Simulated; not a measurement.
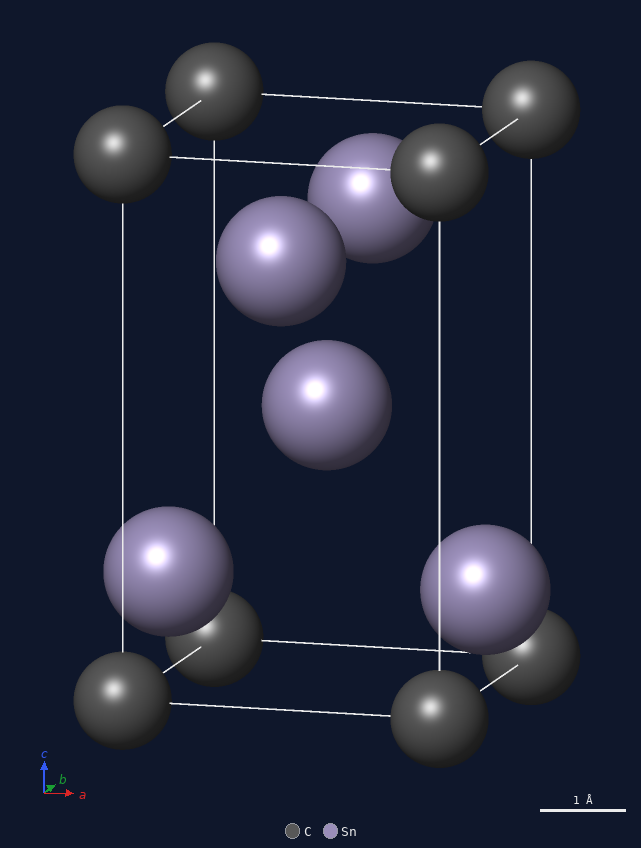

Shown here is a spheres-only view of the crystal, taken slightly off an axis. The lines enclose the conventional unit cell; boundary atoms appear with their images.

Sn3C, space group P-4m2 (No. 115), a = 3.881 Å, b = 3.881 Å, c = 6.558 Å, α = 90.00°, β = 90.00°, γ = 90.00°. The initial geometry was a structure type filled with these elements by a generator (whether the compound takes this form wasn't checked). Earlier steps of the study may have refined or changed the cell and positions. The program was used for an electronic-structure calculation on it.

This one geometry was computed with an electronic-structure code (DFT, plane waves, PAW) at three levels of theory: r2SCAN, PBE with spin-orbit coupling and PBE. It was relaxed beforehand with r2SCAN.

Q: Which level gives the highest pressure at this volume, and what does that say about its equilibrium volume?

A: Highest: PBE with spin-orbit coupling (1.8 GPa) and PBE (1.8 GPa), which points to the largest equilibrium volume. Lowest, with the smallest volume: r2SCAN (0.0 GPa). Levels within 0.5 GPa of each other can't be told apart.

Q: How does the band gap change with the level of theory?

A: All levels give a metal.

Q: Collect the results in a table.

A:
| level | cutoff (eV) | k-mesh of the run's cell | gap (eV) | pressure (GPa) |
| --- | --- | --- | --- | --- |
| r2SCAN | 500 | 6×6×4 | metal | 0.0 |
| PBE with spin-orbit coupling | 420 | 6×6×4 | metal | 1.8 |
| PBE | 420 | 6×6×4 | metal | 1.8 |

Gaps are taken on the k-mesh, the band path or extra points of each run.

Run times: 3 timed runs behind this (inputs of 4 atoms) needed 4 to 16 s of wall time each, on 2 threads of Intel Xeon 6975P-C (Granite Rapids). For example: PBE band structure, 4 s; r2SCAN single point, 5.2 s. Launch command: `dft run input.yaml --threads 2 --pin off --max-ram 2211MiB --backend cpu --events-out ev --progress --plain --runs-dir out`. The times give a sense of scale, and aren't a controlled comparison. The hosts were shared, so the times are rough. The program was a development build.
